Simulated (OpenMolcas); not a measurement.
**Multiconfigurational calculation for Ce³⁺ complex**

- system: Ce³⁺ with 6 ligands (F; octahedron, 2.263 Å), embedded in CsCaF3 by model potentials and point charges, whose field is part of the energies.
- method: state-averaged CASSCF, active space 1 electron in the shell 4f, basis ANO-RCC-VDZP on the metal and ANO-RCC-VDZP on the ligands, DKH2 scalar Hamiltonian, spin-orbit coupling by RASSI with atomic mean-field integrals (OpenMolcas)

## Input file
```
&GATEWAY
Basis set
Ce.ANO-RCC-VDZP.
Ce1 0.0 0.0 0.0 Angstrom
End of basis
Basis set
F.ANO-RCC-VDZP.
L1 2.263000 0.000000 0.000000 Angstrom
L2 0.000000 2.263000 0.000000 Angstrom
L3 0.000000 0.000000 2.263000 Angstrom
End of basis
Basis set
Cs.EMB-AIMP.Lopez-Moraza.0s.0s.ECP.CsCaF3.
PseudoCharge
* 16 symmetry-unique lattice sites within 7.6 angstrom
End of basis
Basis set
Ca.EMB-AIMP.Lopez-Moraza.0s.0s.ECP.CsCaF3.
PseudoCharge
* 9 symmetry-unique lattice sites within 7.6 angstrom
End of basis
Basis set
F.EMB-AIMP.Lopez-Moraza.0s.0s.ECP.CsCaF3.
PseudoCharge
* 27 symmetry-unique lattice sites within 7.6 angstrom
End of basis
Symmetry
XYZ
AngMom=0.0 0.0 0.0
AMFI
RICD
XField
1537 Angstrom 0
* Evjen-weighted lattice charges
&SEWARD
&RASSCF
FileOrb=start.orb
Symmetry=2
Spin=2
nActEl=1 0 0
Inactive=30 27
Ras2=0 7
CIRoot=7 7 1
SDav=7
CIMx=300
Iter=150 100
PrWF=0.3
OrbListing=Nothing
MaxOrb=0
LevShft=1.0
>>> COPY $Project.JobIph JOB001
&RASSI
NrOfJobIphs=1 7
1 2 3 4 5 6 7
IphNames
JOB001
EJob
SpinOrbit
DIPRint=1.0
SOCoupling=1000.0
Subsets=2
Property=9
'ANGMOM' 1 'ANGMOM' 2 'ANGMOM' 3 'MLTPL  1' 1 'MLTPL  1' 2 'MLTPL  1' 3
'AMFI' 1 'AMFI' 2 'AMFI' 3
SOProperty=3
'ANGMOM' 1 'ANGMOM' 2 'ANGMOM' 3
```

The file start.orb holds starting orbitals from an earlier step. A driver script formed the levels outside the program, from RASSI's spin-orbit matrix and the active-space energies, averaged over the components of each term or state.

Launched with:
```bash
OMP_NUM_THREADS=1 MOLCAS_MEM=2457 MOLCAS_PROJECT=a pymolcas a.inp > a.log  # once for each step of the input, in one work folder
```

## Output (extracts)
```
--- SEWARD ---
Basis set label: CE.ANO-RCC...7S6P4D2F1G.

      Electronic valence basis set:
      ------------------
      Associated Effective Charge  58.000000 au
      Associated Actual Charge     58.000000 au
      Nuclear Model: Point charge

      Shell  nPrim  nBasis  Cartesian Spherical Contaminant
         s      25       7        X
         p      22       6        X
         d      15       4                 X
         f      11       2                 X
         g       4       1                 X
                  Relativistic Douglas-Kroll-Hess integrals:
                    - DKH order of Hamiltonian: 2
                    - DKH order of Properties : 0
                  Atomic mean-field integrals
--- RASSCF ---
Wave function specifications:
      -----------------------------

      Number of closed shell electrons         114
      Number of electrons in active shells       1
      Max number of holes in RAS1 space          0
      Max nr of electrons in RAS3 space          0
      Number of inactive orbitals               57
      Number of active orbitals                  7
      Number of secondary orbitals              88
      Spin quantum number                      0.5
      State symmetry                             2
Orbital specifications:
      -----------------------

      Symmetry species                           1   2
                                                ag  au
      Frozen orbitals                            0   0
      Inactive orbitals                         30  27
      Active orbitals                            0   7
      RAS1 orbitals                              0   0
      RAS2 orbitals                              0   7
      RAS3 orbitals                              0   0
      Secondary orbitals                        48  40
      Deleted orbitals                           0   0
      Number of basis functions                 78  74
      Number of CSFs                             7
      Number of root(s) required                 7
      Iter CI   SX   CI       RASSCF       Energy    max ROT     max BLB   max BLB  Level Ln srch  Step   QN
          iter iter root      energy       change     param      element    value   shift minimum  type update
 Nr of preliminary CI iterations:   1
      Total energies have been shifted. Add                -9000.00 au
        1   1    9    0  -451.70653982    0.00E+00   7.30E-02   26  68 2 -3.10E-01*  0.56   0.00    SX    NO
        2   1    9    0  -452.33147550   -6.25E-01* -3.76E-02   30  33 1  1.26E-01*  0.70   0.00    SX    NO
        3   1    9    0  -452.38670005   -5.52E-02*  1.84E-02   30  33 1  6.35E-02*  0.73   0.00    SX    NO
        4   1    8    0  -452.39979596   -1.31E-02* -9.54E-03   30  33 1  3.32E-02*  0.75   0.00    SX    NO
        5   1    8    0  -452.40328450   -3.49E-03* -9.92E-03   30  33 1  1.74E-02*  0.75   2.10    LS   YES
        6   1    7    0  -452.40460486   -1.32E-03*  8.49E-04   11  43 2 -3.32E-03*  0.76   1.06    QN   YES
        7   1    7    0  -452.40466488   -6.00E-05*  4.96E-04   12  31 2  1.73E-03*  0.76   1.59    LS   YES
        8   1    7    0  -452.40467446   -9.58E-06* -3.95E-04   12  31 2  1.06E-03*  0.76   1.01    QN   YES
        9   1    6    0  -452.40468039   -5.93E-06* -2.99E-04   12  31 2  6.04E-04*  0.76   1.43    QN   YES
       10   1    6    0  -452.40468191   -1.52E-06* -1.16E-04   12  31 2  1.94E-04*  0.76   1.25    QN   YES
       11   1    5    0  -452.40468211   -2.02E-07* -3.86E-05   11  43 2  5.16E-05   0.76   1.26    QN   YES
       12   1    5    0  -452.40468214   -2.49E-08*  1.26E-05   27  47 2  1.17E-05   0.76   1.11    QN   YES
       13   1    4    0  -452.40468214   -2.07E-09  -2.80E-06   25  32 1  5.25E-06   0.76   1.13    QN   YES
      Convergence after 13 iterations
       14   1    4    0  -452.40468214   -2.71E-10  -2.80E-06   19  31 1  1.81E-06   0.76   1.13    QN   YES
      Natural orbitals and occupation numbers for root  1
      sym 2:   0.000000   1.000000  -0.000000   0.000000  -0.000000   0.000000   0.000000
      Natural orbitals and occupation numbers for root  2
      sym 2:   0.000000  -0.000000   1.000000   0.000000   0.000000   0.000000   0.000000
      Natural orbitals and occupation numbers for root  3
      sym 2:   0.000000   0.000000   0.000000  -0.000000   0.000000   1.000000   0.000000
::    RASSCF root number  1 Total energy:  -9452.41081210
::    RASSCF root number  2 Total energy:  -9452.40728279
::    RASSCF root number  3 Total energy:  -9452.40728279
::    RASSCF root number  4 Total energy:  -9452.40728279
::    RASSCF root number  5 Total energy:  -9452.40003816
::    RASSCF root number  6 Total energy:  -9452.40003816
::    RASSCF root number  7 Total energy:  -9452.40003816
--- RASSI ---
SPIN-FREE ENERGIES:
  (Shifted by EMIN (a.u.) =      -9452.4108121022)

 SF State       Relative EMIN(au)   Rel lowest level(eV)    D:o, cm**(-1)

     1             0.0000000000        0.0000000000              0.0000
     2             0.0035293114        0.0960374559            774.5943
     3             0.0035293114        0.0960374559            774.5943
     4             0.0035293114        0.0960374559            774.5943
     5             0.0107739394        0.2931738262           2364.6064
     6             0.0107739394        0.2931738262           2364.6064
     7             0.0107739394        0.2931738262           2364.6064
     Dipole printing threshold changed to   1.00000000E+00
Eigenvalues of complex Hamiltonian:
   -----------------------------------
  (Shifted by EMIN (a.u.) =      -9452.4108121022)

 SO State       Relative EMIN(au)   Rel lowest level(eV)    D:o, cm**(-1)

     1            -0.0043843680        0.0000000000              0.0000
     2            -0.0043843680        0.0000000000              0.0000
     3             0.0008264822        0.1417944581           1143.6494
     4             0.0008264822        0.1417944581           1143.6494
     5             0.0008264822        0.1417944573           1143.6494
     6             0.0008264822        0.1417944573           1143.6494
     7             0.0063852232        0.2930555067           2363.6521
     8             0.0063852232        0.2930555067           2363.6521
     9             0.0120025211        0.4459099679           3596.5064
    10             0.0120025211        0.4459099679           3596.5064
    11             0.0120025211        0.4459099688           3596.5064
    12             0.0120025211        0.4459099688           3596.5064
    13             0.0152508907        0.5343026083           4309.4412
    14             0.0152508907        0.5343026083           4309.4412
Weights of the five most important spin-orbit-free states for each spin-orbit state.

 SO State  Total energy (au)           Spin-free states, spin, and weights
 -------------------------------------------------------------------------------------------------------
    1        -0.004384       1 0.5  0.5929    4 0.5  0.1357    2 0.5  0.1357    3 0.5  0.1357    7 0.5  0.0000
    2        -0.004384       1 0.5  0.5929    4 0.5  0.1357    2 0.5  0.1357    3 0.5  0.1357    7 0.5  0.0000
    3         0.000826       4 0.5  0.3871    2 0.5  0.2545    7 0.5  0.1988    6 0.5  0.0902    3 0.5  0.0482
    4         0.000826       4 0.5  0.3833    2 0.5  0.2563    7 0.5  0.1992    6 0.5  0.0891    3 0.5  0.0501
    5         0.000826       3 0.5  0.4092    2 0.5  0.2075    5 0.5  0.1861    6 0.5  0.1158    4 0.5  0.0731
    6         0.000826       3 0.5  0.4122    2 0.5  0.2014    5 0.5  0.1845    6 0.5  0.1185    4 0.5  0.0762
    7         0.006385       1 0.5  0.4071    3 0.5  0.1976    2 0.5  0.1976    4 0.5  0.1976    6 0.5  0.0000
    8         0.006385       1 0.5  0.4071    3 0.5  0.1976    2 0.5  0.1976    4 0.5  0.1976    6 0.5  0.0000
    9         0.012003       7 0.5  0.4405    6 0.5  0.2044    4 0.5  0.1750    2 0.5  0.1128    5 0.5  0.0449
   10         0.012003       7 0.5  0.4407    6 0.5  0.2039    4 0.5  0.1749    2 0.5  0.1130    5 0.5  0.0451
   11         0.012003       5 0.5  0.4150    6 0.5  0.2555    3 0.5  0.1844    2 0.5  0.0940    4 0.5  0.0318
   12         0.012003       5 0.5  0.4147    6 0.5  0.2559    3 0.5  0.1845    2 0.5  0.0938    4 0.5  0.0319
```

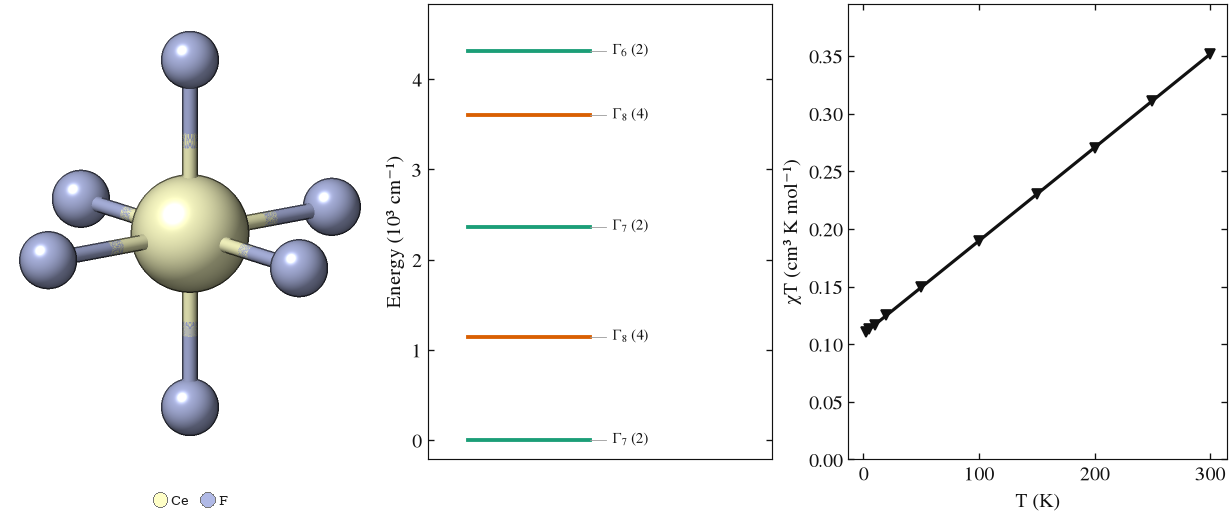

*Ce³⁺ (4f) as a dopant in CsCaF₃, a cluster with its 6 nearest F⁻ at 2.263 Å (octahedron) embedded in model potentials and point charges; the geometry was set, not optimised, and its levels and susceptibility. Labels give the representation in O, Td, D4 or D3 as the site allows (double group for half-integer spin) where it could be assigned and, in brackets, the degeneracy; spin-free states, where drawn, share the zero of the spin-orbit levels. Powder susceptibility by Van Vleck's formula.*

The ground level is Γ₇, a Kramers doublet, 100 % from states of spin multiplicity 2, effective J = 2.56, with |mJ| = 3/2 the largest share (82 %). Its principal g values are 1.08, 1.08 and 1.08, isotropic. The next level lies at 1,140 cm⁻¹ (Γ₈). The lowest J multiplet spreads over 1,140 cm⁻¹. χT is 0.110 cm³ K mol⁻¹ at 2 K and 0.351 at 300 K, an effective moment of 1.68 μB. The active orbitals hold 99 to 100 % metal character (Löwdin), and the Mulliken charge of the metal is +2.29.

## Key numbers

- outcome: converged
- energy of the lowest spin-free term: −9452.41081 hartree
- energy of the lowest spin-orbit level: −9452.41520 hartree
- largest spread among components of a term: 0.0 cm⁻¹
- hardware: 1 thread of Arm Neoverse V1, 24 GiB of memory available, shared host
- wall time: 12 s
- peak memory: 0.6 GiB

## Remarks

Caveats: the geometry is set by hand, with no relaxation.
